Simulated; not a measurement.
# Ti: crystal structure

Ti, tetragonal, space group I4/mmm (No. 139), with a = 3.373 Å and c = 2.905 Å. The picture shows the structure after relaxing cell and atoms with PBEsol.

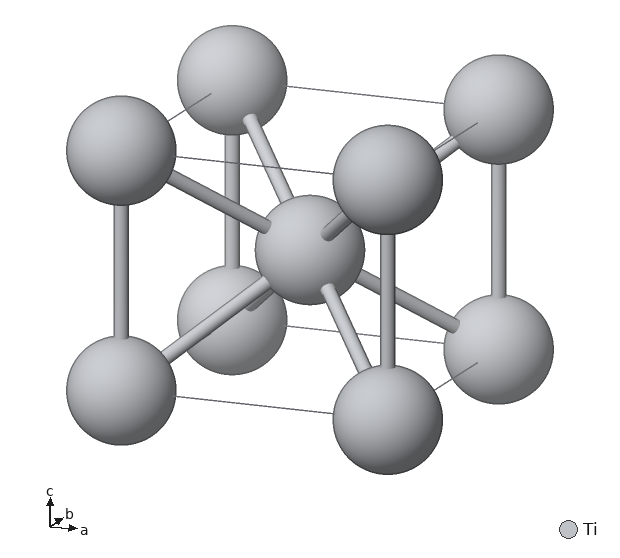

Each Ti has ten Ti neighbours, 2.79–2.91 Å away. Four more follow at 3.37 Å.

With 2 formula units in a cell of 33.0 Å³ the density is 4.81 g/cm³. The structure was constructed for the calculation and doesn't come from an experiment.

Cost of the run (cell relaxation, PBEsol, Ti, 4 atoms, k-mesh 12×12×12, cutoff 420 eV): 67 s of wall time on 4 threads of Arm Neoverse V1, shared host.
